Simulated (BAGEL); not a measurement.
# One shape, several levels: triplet CH6BNO2

Aim: a comparison of 5 runs (UHF/3-21G, ROHF/6-31G*, UHF/6-31G*, ROHF/def2-SVP, UHF/def2-SVP) of triplet CH6BNO2. 

Program for the calculation: BAGEL 1.2.2.

1 further run of the same task is left out (set aside as unsound or not needed).

### Step 1. The system as given

CH6BNO2 has 11 atoms, charge 0, and is taken as a triplet. As SMILES of the parent species, `OBNCO`. The coordinates come from a PBE0-D4/def2-TZVP relaxation. This is one conformer, not always the lowest. That shape belongs to the parent species and isn't relaxed for this state.

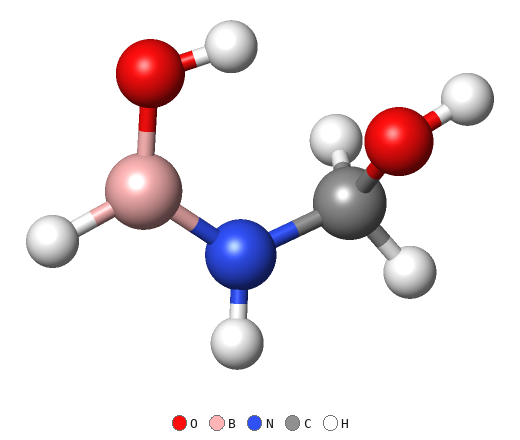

The structure, seen from a chosen angle (oxygen red, boron pink, nitrogen blue, carbon grey, hydrogen white).

### Step 2. A single-point energy at UHF/3-21G (density fitting with cc-pvqz-jkfit) (run 1)

Input file hf.json:

```json
{ "bagel": [

{
  "title": "molecule",
  "basis": "3-21g",
  "df_basis": "cc-pvqz-jkfit",
  "angstrom": true,
  "geometry": [
    { "atom": "O", "xyz": [      -0.365300,       1.867300,       0.524000 ] },
    { "atom": "B", "xyz": [      -0.151000,       0.776300,       1.310700 ] },
    { "atom": "N", "xyz": [       0.041300,      -0.514500,       0.761600 ] },
    { "atom": "C", "xyz": [      -0.074500,      -0.827100,      -0.621300 ] },
    { "atom": "O", "xyz": [       0.833500,      -0.016400,      -1.360600 ] },
    { "atom": "H", "xyz": [      -0.145900,       1.684700,      -0.397300 ] },
    { "atom": "H", "xyz": [      -0.135500,       0.915900,       2.499600 ] },
    { "atom": "H", "xyz": [       0.344000,      -1.265700,       1.354800 ] },
    { "atom": "H", "xyz": [      -1.095800,      -0.629000,      -0.978300 ] },
    { "atom": "H", "xyz": [       0.142100,      -1.890000,      -0.774600 ] },
    { "atom": "H", "xyz": [       0.672700,      -0.158500,      -2.298200 ] }
  ]
},

{ "title": "uhf", "nopen": 2 },

{ "title": "print", "file": "orbitals.molden", "orbitals": true }

]}
```

On the command line:

```
BAGEL_NUM_THREADS=1 BAGEL hf.json > hf.out
```

The program printed:

```text
* using 1 threads per process

  ===============================================================
  ===============================================================

  *** Geometry ***

  { "atom" : "O", "xyz" : [     -0.690317,      3.528686,      0.990216 ] },
  { "atom" : "B", "xyz" : [     -0.285349,      1.466994,      2.476864 ] },
  { "atom" : "N", "xyz" : [      0.078046,     -0.972264,      1.439215 ] },
  { "atom" : "C", "xyz" : [     -0.140785,     -1.562992,     -1.174087 ] },
  { "atom" : "O", "xyz" : [      1.575087,     -0.030992,     -2.571161 ] },
  { "atom" : "H", "xyz" : [     -0.275711,      3.183622,     -0.750788 ] },
  { "atom" : "H", "xyz" : [     -0.256058,      1.730800,      4.723559 ] },
  { "atom" : "H", "xyz" : [      0.650066,     -2.391826,      2.560201 ] },
  { "atom" : "H", "xyz" : [     -2.070762,     -1.188638,     -1.848719 ] },
  { "atom" : "H", "xyz" : [      0.268530,     -3.571582,     -1.463782 ] },
  { "atom" : "H", "xyz" : [      1.271219,     -0.299522,     -4.342969 ] },

  Number of auxiliary basis functions:      836

  Since a DF basis is specified, we compute 2- and 3-index integrals:
    o Being stored without compression. Storage requirement is 0.022 GB

  Number of basis functions:       57
  Number of electrons      :       40

    * METHOD: MOLECULE                             0.77

  *** Open-shell HF ***

  === Nuclear Repulsion ===
   177.5148725843

      * DIIS with orbital gradients will be used.

  === UHF iteration (3-21g) ===
      0       -268.23220024          0.05640799           0.21
      1       -268.40159864          0.03570800           0.21
      2       -268.46729370          0.02250354           0.21
      3       -268.50574823          0.00514877           0.21
      4       -268.52603144          0.00360584           0.21
      5       -268.53922390          0.00184366           0.21
      6       -268.54136373          0.00131775           0.21
      7       -268.54232748          0.00089841           0.21
      8       -268.54254245          0.00079289           0.21
      9       -268.54283536          0.00022840           0.21
     10       -268.54287399          0.00010373           0.21
     11       -268.54288190          0.00005352           0.21
     12       -268.54288402          0.00002737           0.21
     13       -268.54288454          0.00001358           0.21
     14       -268.54288488          0.00000403           0.21
     15       -268.54288490          0.00000217           0.21
     16       -268.54288490          0.00000101           0.21
     17       -268.54288490          0.00000040           0.21
     18       -268.54288490          0.00000022           0.21
     19       -268.54288490          0.00000013           0.21
     20       -268.54288490          0.00000007           0.21
     21       -268.54288490          0.00000003           0.21
     22       -268.54288490          0.00000001           0.21
     23       -268.54288490          0.00000001           0.21
    * SCF iteration converged.

    * S^2 (UHF) is 2.0195

    * Permanent dipole moment:
           (   -0.089820,     3.072078,     2.103083) a.u.

    * METHOD: UHF                                  5.29

    * METHOD: PRINT                                0.01

  ===============================================================
```

Wall time 6.3 s (1 thread of Arm Neoverse V1, shared host); peak memory 0.12 GiB.

### Step 3. The energy at ROHF/6-31G(d) (density fitting with cc-pvqz-jkfit, spherical functions) (run 2)

Input file hf.json:

```json
{ "bagel" : [

{
  "title" : "molecule",
  "basis" : "6-31gs.json",
  "df_basis" : "cc-pvqz-jkfit",
  "angstrom" : true,
  "geometry" : [
    { "atom" : "O", "xyz" : [   -0.365300,    1.867300,    0.524000 ] },
    { "atom" : "B", "xyz" : [   -0.151000,    0.776300,    1.310700 ] },
    { "atom" : "N", "xyz" : [    0.041300,   -0.514500,    0.761600 ] },
    { "atom" : "C", "xyz" : [   -0.074500,   -0.827100,   -0.621300 ] },
    { "atom" : "O", "xyz" : [    0.833500,   -0.016400,   -1.360600 ] },
    { "atom" : "H", "xyz" : [   -0.145900,    1.684700,   -0.397300 ] },
    { "atom" : "H", "xyz" : [   -0.135500,    0.915900,    2.499600 ] },
    { "atom" : "H", "xyz" : [    0.344000,   -1.265700,    1.354800 ] },
    { "atom" : "H", "xyz" : [   -1.095800,   -0.629000,   -0.978300 ] },
    { "atom" : "H", "xyz" : [    0.142100,   -1.890000,   -0.774600 ] },
    { "atom" : "H", "xyz" : [    0.672700,   -0.158500,   -2.298200 ] }
  ]
},
{
  "title" : "rohf",
  "nopen" : 2
},
{
  "title" : "print",
  "file" : "orbitals.molden",
  "orbitals" : true
}

]}
```

The basis set 6-31G* is read from a file made from the Basis Set Exchange's data (not shown).

On the command line:

```
BAGEL_NUM_THREADS=1 BAGEL hf.json > hf.out
```

The program printed:

```text
* using 1 threads per process

  ===============================================================
  ===============================================================

  *** Geometry ***

  { "atom" : "O", "xyz" : [     -0.690317,      3.528686,      0.990216 ] },
  { "atom" : "B", "xyz" : [     -0.285349,      1.466994,      2.476864 ] },
  { "atom" : "N", "xyz" : [      0.078046,     -0.972264,      1.439215 ] },
  { "atom" : "C", "xyz" : [     -0.140785,     -1.562992,     -1.174087 ] },
  { "atom" : "O", "xyz" : [      1.575087,     -0.030992,     -2.571161 ] },
  { "atom" : "H", "xyz" : [     -0.275711,      3.183622,     -0.750788 ] },
  { "atom" : "H", "xyz" : [     -0.256058,      1.730800,      4.723559 ] },
  { "atom" : "H", "xyz" : [      0.650066,     -2.391826,      2.560201 ] },
  { "atom" : "H", "xyz" : [     -2.070762,     -1.188638,     -1.848719 ] },
  { "atom" : "H", "xyz" : [      0.268530,     -3.571582,     -1.463782 ] },
  { "atom" : "H", "xyz" : [      1.271219,     -0.299522,     -4.342969 ] },

  Number of auxiliary basis functions:      836

  Since a DF basis is specified, we compute 2- and 3-index integrals:
    o Being stored without compression. Storage requirement is 0.045 GB

  Number of basis functions:       82
  Number of electrons      :       40

    * METHOD: MOLECULE                             0.88

  *** Open-shell HF ***

  === Nuclear Repulsion ===
   177.5148725843

      * DIIS with orbital gradients will be used.

  === ROHF iteration (6-31gs.json) ===
      0       -269.56769466          0.05203221           0.33
      1       -269.78647236          0.03721657           0.33
      2       -269.88571414          0.02483045           0.33
      3       -269.97040761          0.00467944           0.33
      4       -269.98874002          0.00369285           0.33
      5       -270.00933994          0.00280821           0.33
      6       -270.02329571          0.00218398           0.33
      7       -270.02416932          0.00138366           0.33
      8       -270.02554575          0.00058649           0.33
      9       -270.02604940          0.00033896           0.33
     10       -270.02625016          0.00016699           0.33
     11       -270.02629425          0.00009122           0.33
     12       -270.02631043          0.00005612           0.33
     13       -270.02631806          0.00002341           0.33
     14       -270.02631677          0.00001324           0.32
     15       -270.02631790          0.00000662           0.32
     16       -270.02631718          0.00000287           0.32
     17       -270.02631732          0.00000193           0.33
     18       -270.02631731          0.00000103           0.32
     19       -270.02631736          0.00000057           0.33
     20       -270.02631736          0.00000033           0.33
     21       -270.02631736          0.00000016           0.33
     22       -270.02631736          0.00000008           0.32
     23       -270.02631736          0.00000004           0.33
     24       -270.02631736          0.00000002           0.32
     25       -270.02631736          0.00000001           0.32
     26       -270.02631736          0.00000001           0.32
    * SCF iteration converged.

    * S^2 (ROHF) is 2.0000

    * Permanent dipole moment:
           (   -0.125064,     2.871790,     1.883997) a.u.

    * METHOD: ROHF                                 9.17

    * METHOD: PRINT                                0.02

  ===============================================================
```

Wall time 10 s (1 thread of Arm Neoverse V1, shared host); peak memory 0.17 GiB.

Run 3 isn't shown in full; the table further down has it.

### Step 4. The energy at ROHF/def2-SVP (density fitting with cc-pvqz-jkfit) (run 4)

Input file calc.json:

```json
{ "bagel": [

{
  "title": "molecule",
  "basis": "svp",
  "df_basis": "cc-pvqz-jkfit",
  "angstrom": true,
  "geometry": [
    { "atom": "O", "xyz": [      -0.365300,       1.867300,       0.524000 ] },
    { "atom": "B", "xyz": [      -0.151000,       0.776300,       1.310700 ] },
    { "atom": "N", "xyz": [       0.041300,      -0.514500,       0.761600 ] },
    { "atom": "C", "xyz": [      -0.074500,      -0.827100,      -0.621300 ] },
    { "atom": "O", "xyz": [       0.833500,      -0.016400,      -1.360600 ] },
    { "atom": "H", "xyz": [      -0.145900,       1.684700,      -0.397300 ] },
    { "atom": "H", "xyz": [      -0.135500,       0.915900,       2.499600 ] },
    { "atom": "H", "xyz": [       0.344000,      -1.265700,       1.354800 ] },
    { "atom": "H", "xyz": [      -1.095800,      -0.629000,      -0.978300 ] },
    { "atom": "H", "xyz": [       0.142100,      -1.890000,      -0.774600 ] },
    { "atom": "H", "xyz": [       0.672700,      -0.158500,      -2.298200 ] }
  ]
},

{ "title": "rohf", "nopen": 2 },

{ "title": "print", "file": "orbitals.molden", "orbitals": true }

]}
```

On the command line:

```
BAGEL_NUM_THREADS=1 BAGEL calc.json > calc.out
```

The program printed:

```text
* using 1 threads per process

  ===============================================================
  ===============================================================

  *** Geometry ***

  { "atom" : "O", "xyz" : [     -0.690317,      3.528686,      0.990216 ] },
  { "atom" : "B", "xyz" : [     -0.285349,      1.466994,      2.476864 ] },
  { "atom" : "N", "xyz" : [      0.078046,     -0.972264,      1.439215 ] },
  { "atom" : "C", "xyz" : [     -0.140785,     -1.562992,     -1.174087 ] },
  { "atom" : "O", "xyz" : [      1.575087,     -0.030992,     -2.571161 ] },
  { "atom" : "H", "xyz" : [     -0.275711,      3.183622,     -0.750788 ] },
  { "atom" : "H", "xyz" : [     -0.256058,      1.730800,      4.723559 ] },
  { "atom" : "H", "xyz" : [      0.650066,     -2.391826,      2.560201 ] },
  { "atom" : "H", "xyz" : [     -2.070762,     -1.188638,     -1.848719 ] },
  { "atom" : "H", "xyz" : [      0.268530,     -3.571582,     -1.463782 ] },
  { "atom" : "H", "xyz" : [      1.271219,     -0.299522,     -4.342969 ] },

  Number of auxiliary basis functions:      836

  Since a DF basis is specified, we compute 2- and 3-index integrals:
    o Being stored without compression. Storage requirement is 0.067 GB

  Number of basis functions:      100
  Number of electrons      :       40

    * METHOD: MOLECULE                             0.91

  *** Open-shell HF ***

  === Nuclear Repulsion ===
   177.5148725843

      * DIIS with orbital gradients will be used.

  === ROHF iteration (svp) ===
      0       -269.41962543          0.04032316           0.41
      1       -269.62361825          0.03124613           0.41
      2       -269.71150286          0.02007025           0.41
      3       -269.78735467          0.00379698           0.41
      4       -269.80138855          0.00288543           0.41
      5       -269.81833391          0.00246579           0.40
      6       -269.83521862          0.00261561           0.41
      7       -269.83605715          0.00160508           0.40
      8       -269.83935236          0.00096954           0.40
      9       -269.84125784          0.00041885           0.41
     10       -269.84186562          0.00027776           0.40
     11       -269.84209256          0.00016281           0.41
     12       -269.84221380          0.00012145           0.40
     13       -269.84227931          0.00007645           0.40
     14       -269.84231033          0.00004456           0.40
     15       -269.84232218          0.00002200           0.40
     16       -269.84232293          0.00001353           0.40
     17       -269.84232379          0.00000751           0.39
     18       -269.84232365          0.00000395           0.40
     19       -269.84232346          0.00000230           0.40
     20       -269.84232340          0.00000128           0.41
     21       -269.84232339          0.00000077           0.41
     22       -269.84232341          0.00000048           0.40
     23       -269.84232343          0.00000031           0.40
     24       -269.84232344          0.00000019           0.39
     25       -269.84232345          0.00000011           0.40
     26       -269.84232345          0.00000006           0.40
     27       -269.84232345          0.00000004           0.42
     28       -269.84232344          0.00000002           0.42
     29       -269.84232344          0.00000001           0.42
     30       -269.84232344          0.00000001           0.42
    * SCF iteration converged.

    * S^2 (ROHF) is 2.0000

    * Permanent dipole moment:
           (   -0.233506,     2.844969,     1.923346) a.u.

    * METHOD: ROHF                                12.95

    * METHOD: PRINT                                0.02

  ===============================================================
```

Run time: 14 s. Hardware: 1 thread of Arm Neoverse V1, shared host; peak memory 0.21 GiB.

### Step 5. The energy at UHF/def2-SVP (density fitting with cc-pvqz-jkfit) (run 5)

Input file calc.json:

```json
{ "bagel": [

{
  "title": "molecule",
  "basis": "svp",
  "df_basis": "cc-pvqz-jkfit",
  "angstrom": true,
  "geometry": [
    { "atom": "O", "xyz": [   -0.365300,    1.867300,    0.524000 ] },
    { "atom": "B", "xyz": [   -0.151000,    0.776300,    1.310700 ] },
    { "atom": "N", "xyz": [    0.041300,   -0.514500,    0.761600 ] },
    { "atom": "C", "xyz": [   -0.074500,   -0.827100,   -0.621300 ] },
    { "atom": "O", "xyz": [    0.833500,   -0.016400,   -1.360600 ] },
    { "atom": "H", "xyz": [   -0.145900,    1.684700,   -0.397300 ] },
    { "atom": "H", "xyz": [   -0.135500,    0.915900,    2.499600 ] },
    { "atom": "H", "xyz": [    0.344000,   -1.265700,    1.354800 ] },
    { "atom": "H", "xyz": [   -1.095800,   -0.629000,   -0.978300 ] },
    { "atom": "H", "xyz": [    0.142100,   -1.890000,   -0.774600 ] },
    { "atom": "H", "xyz": [    0.672700,   -0.158500,   -2.298200 ] }
  ]
},
{ "title": "uhf", "nopen": 2 },
{ "title": "print", "file": "orbitals.molden", "orbitals": true }

]}
```

On the command line:

```
BAGEL_NUM_THREADS=1 BAGEL calc.json > calc.out
```

The program printed:

```text
* using 1 threads per process

  ===============================================================
  ===============================================================

  *** Geometry ***

  { "atom" : "O", "xyz" : [     -0.690317,      3.528686,      0.990216 ] },
  { "atom" : "B", "xyz" : [     -0.285349,      1.466994,      2.476864 ] },
  { "atom" : "N", "xyz" : [      0.078046,     -0.972264,      1.439215 ] },
  { "atom" : "C", "xyz" : [     -0.140785,     -1.562992,     -1.174087 ] },
  { "atom" : "O", "xyz" : [      1.575087,     -0.030992,     -2.571161 ] },
  { "atom" : "H", "xyz" : [     -0.275711,      3.183622,     -0.750788 ] },
  { "atom" : "H", "xyz" : [     -0.256058,      1.730800,      4.723559 ] },
  { "atom" : "H", "xyz" : [      0.650066,     -2.391826,      2.560201 ] },
  { "atom" : "H", "xyz" : [     -2.070762,     -1.188638,     -1.848719 ] },
  { "atom" : "H", "xyz" : [      0.268530,     -3.571582,     -1.463782 ] },
  { "atom" : "H", "xyz" : [      1.271219,     -0.299522,     -4.342969 ] },

  Number of auxiliary basis functions:      836

  Since a DF basis is specified, we compute 2- and 3-index integrals:
    o Being stored without compression. Storage requirement is 0.067 GB

  Number of basis functions:      100
  Number of electrons      :       40

    * METHOD: MOLECULE                             0.91

  *** Open-shell HF ***

  === Nuclear Repulsion ===
   177.5148725843

      * DIIS with orbital gradients will be used.

  === UHF iteration (svp) ===
      0       -269.41962543          0.04032316           0.40
      1       -269.62881118          0.03110725           0.41
      2       -269.71888282          0.02000287           0.39
      3       -269.79367591          0.00354200           0.40
      4       -269.80871230          0.00274072           0.40
      5       -269.82555497          0.00232187           0.39
      6       -269.84345163          0.00224171           0.38
      7       -269.84344916          0.00153816           0.37
      8       -269.84684203          0.00099549           0.37
      9       -269.84909934          0.00042773           0.37
     10       -269.84964744          0.00030888           0.38
     11       -269.84998788          0.00018725           0.38
     12       -269.85010335          0.00012427           0.39
     13       -269.85018794          0.00006767           0.38
     14       -269.85020789          0.00004093           0.40
     15       -269.85021571          0.00002043           0.40
     16       -269.85021704          0.00001075           0.39
     17       -269.85021754          0.00000586           0.40
     18       -269.85021765          0.00000336           0.40
     19       -269.85021770          0.00000204           0.39
     20       -269.85021772          0.00000128           0.39
     21       -269.85021773          0.00000067           0.39
     22       -269.85021774          0.00000041           0.40
     23       -269.85021774          0.00000023           0.39
     24       -269.85021774          0.00000012           0.41
     25       -269.85021774          0.00000007           0.39
     26       -269.85021774          0.00000004           0.40
     27       -269.85021774          0.00000002           0.40
     28       -269.85021774          0.00000001           0.40
     29       -269.85021774          0.00000001           0.40
    * SCF iteration converged.

    * S^2 (UHF) is 2.0202

    * Permanent dipole moment:
           (   -0.204780,     2.862405,     1.954966) a.u.

    * METHOD: UHF                                 12.13

    * METHOD: PRINT                                0.02

  ===============================================================
```

Wall time 13 s (1 thread of Arm Neoverse V1, shared host); peak memory 0.21 GiB.

### Step 6. Overview of the runs

| run | level | energy (Eh) | dipole moment (D) | ⟨S²⟩ | wall time |
| --- | --- | --- | --- | --- | --- |
| 1 | UHF/3-21G (density fitting with cc-pvqz-jkfit) | -268.542885 | 9.47 | 2.019 | 6.3 s |
| 2 | ROHF/6-31G* (density fitting with cc-pvqz-jkfit, spherical functions) | -270.026317 | 8.74 | 2.000 | 10 s |
| 3 | UHF/6-31G* (density fitting with cc-pvqz-jkfit, spherical functions) | -270.034606 | 8.78 | 2.022 | 9.9 s |
| 4 | ROHF/def2-SVP (density fitting with cc-pvqz-jkfit) | -269.842323 | 8.75 | 2.000 | 14 s |
| 5 | UHF/def2-SVP (density fitting with cc-pvqz-jkfit) | -269.850218 | 8.83 | 2.020 | 13 s |

### Step 7. Summary of results

```
            quantity          value
 run 5: total energy  -269.85022 Eh
run 5: dipole moment         8.83 D
         run 5: ⟨S²⟩          2.020
```

The dipole moment (its size) runs from 8.74 D (ROHF/6-31G*) to 9.47 D (UHF/3-21G). The two ends differ in method and basis. All runs together took 54 s, the longest 14 s.
